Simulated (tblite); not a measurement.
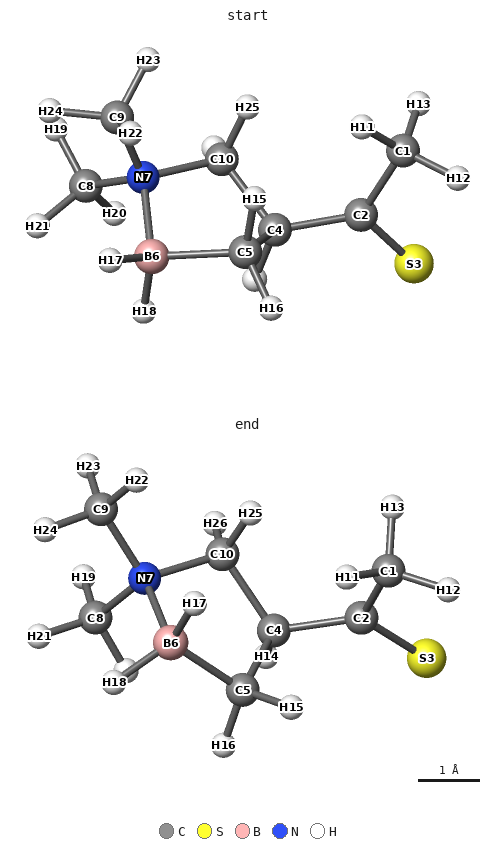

The structure of C7H16BNS before (top) and after (bottom) a relaxation, at one scale.

Style: ball-and-stick. Shown at a tilt.

These are results of tblite, GFN2-xTB geometry optimisation, gas phase, not measurements. 

**What changed between the two?**

H15 moves most after the best rigid fit: 1.88 Å. By element the largest moves are H 1.88 Å, C 0.81 Å, B 0.70 Å, S 0.39 Å, N 0.17 Å. Some distances before and after: C2–S3 1.459 → 1.630 Å, B6–N7 1.535 → 1.644 Å, C1–H11 1.125 → 1.088 Å, C4–C10 1.499 → 1.535 Å. Bond angles that change, for instance: H15–C5–H16 115.0° → 105.5°, C4–C5–B6 96.7° → 105.8°, C5–B6–H18 106.7° → 115.2°. Among other motions, torsion angles change about C5–B6 by about 80°, B6–N7 by about 70°, C4–C5 by about 60°. After 202 geometry steps the energy has fallen by 186.8 kJ/mol.

Time and hardware: the GFN2-xTB geometry optimisation behind this (26 atoms in its input) took 1.8 s of wall time on one thread of Intel Xeon 6975P-C, with a peak memory of 0.19 GiB. The host was shared with other jobs, which can slow a run.
